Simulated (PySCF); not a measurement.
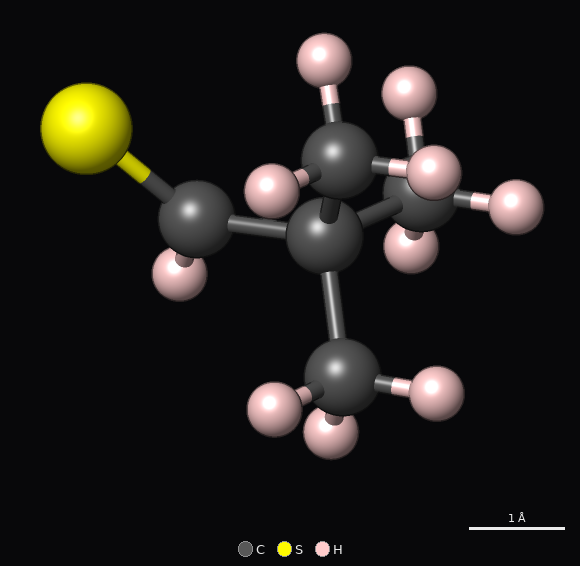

C5H10S, before the relaxation. The picture is a ball-and-stick view, seen from a free direction.

The start comes from GFN2-xTB.

Level of theory: PBE0-D3(BJ)/def2-SVP geometry optimisation, gas phase (PySCF).

```xyz
16

C    -0.0273   -1.5010    0.1859
C    -0.0256    0.0304    0.0635
C    -0.8619    0.4436   -1.1584
C     1.4029    0.5481   -0.0745
C    -0.7030    0.5856    1.2753
S    -0.0837    1.6517    2.3153
H     0.5547   -1.8130    1.0502
H    -1.0414   -1.8791    0.2963
H     0.4125   -1.9425   -0.7052
H    -0.8859    1.5268   -1.2545
H    -0.4242    0.0258   -2.0618
H    -1.8836    0.0809   -1.0685
H     1.9978    0.2504    0.7859
H     1.4101    1.6339   -0.1311
H     1.8644    0.1480   -0.9737
H    -1.7134    0.2192    1.4439
```

**Predict the outcome.**

The atom that moves furthest after the best rigid fit is S6 (0.073 Å). Largest moves by element: S 0.073 Å, H 0.046 Å, C 0.017 Å. Near-neighbour distances that change, for instance: C5–H16 1.088 → 1.105 Å, C1–H7 1.088 → 1.101 Å, C2–C5 1.495 → 1.507 Å. Among the angles between lasting bonds that change: C2–C5–H16 114.9° → 112.7°. Over 5 geometry steps the energy falls by 4.46 kJ/mol. Largest force component: 0.53 eV/Å at the start, 0.0047 eV/Å at the end. The run took about 50 core-seconds on a shared host.

Final geometry:

```xyz
16

C    -0.0255   -1.4937    0.1966
C    -0.0138    0.0378    0.0650
C    -0.8616    0.4500   -1.1501
C     1.4132    0.5471   -0.0879
C    -0.7043    0.5908    1.2853
S    -0.1279    1.6373    2.3719
H     0.5624   -1.8202    1.0677
H    -1.0500   -1.8826    0.3081
H     0.4132   -1.9509   -0.7041
H    -0.8841    1.5445   -1.2623
H    -0.4333    0.0190   -2.0686
H    -1.8993    0.0921   -1.0607
H     2.0298    0.2640    0.7777
H     1.4367    1.6443   -0.1585
H     1.8695    0.1258   -0.9968
H    -1.7326    0.2036    1.4052
```

The end point in the same view:

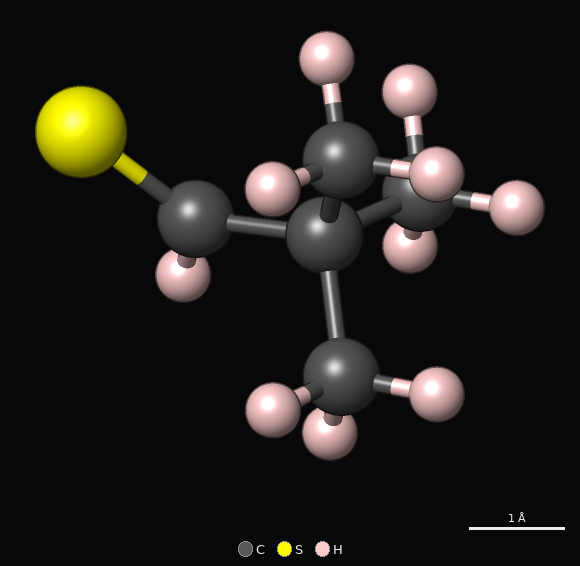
